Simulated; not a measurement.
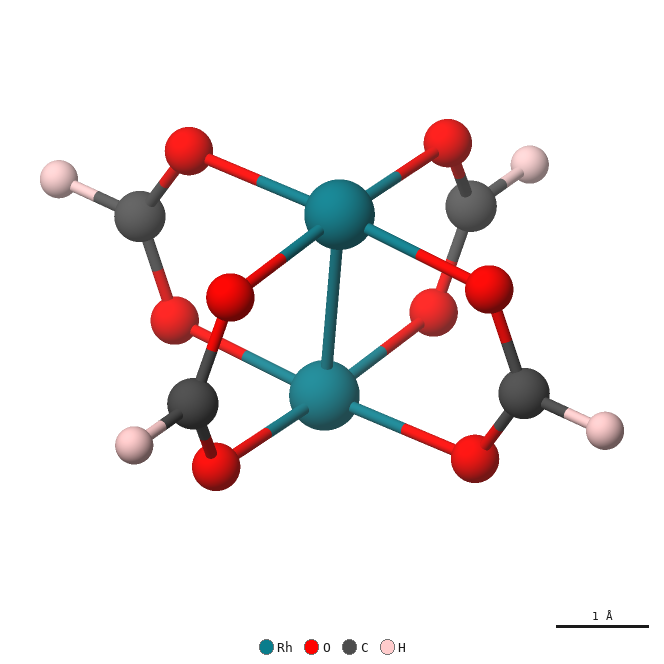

Simulated data, not a measurement (program: the program).

A ball-and-stick model of a molecule. Every bond is drawn as one stick, whatever its order.

Charge 0, singlet. Geometry: a fixed input geometry, not necessarily a minimum.

Identify the structure.

The molecule is C4H4O8Rh2. Coordination: 2 Rh square pyramidal; 8 O bent; 4 C trigonal planar.
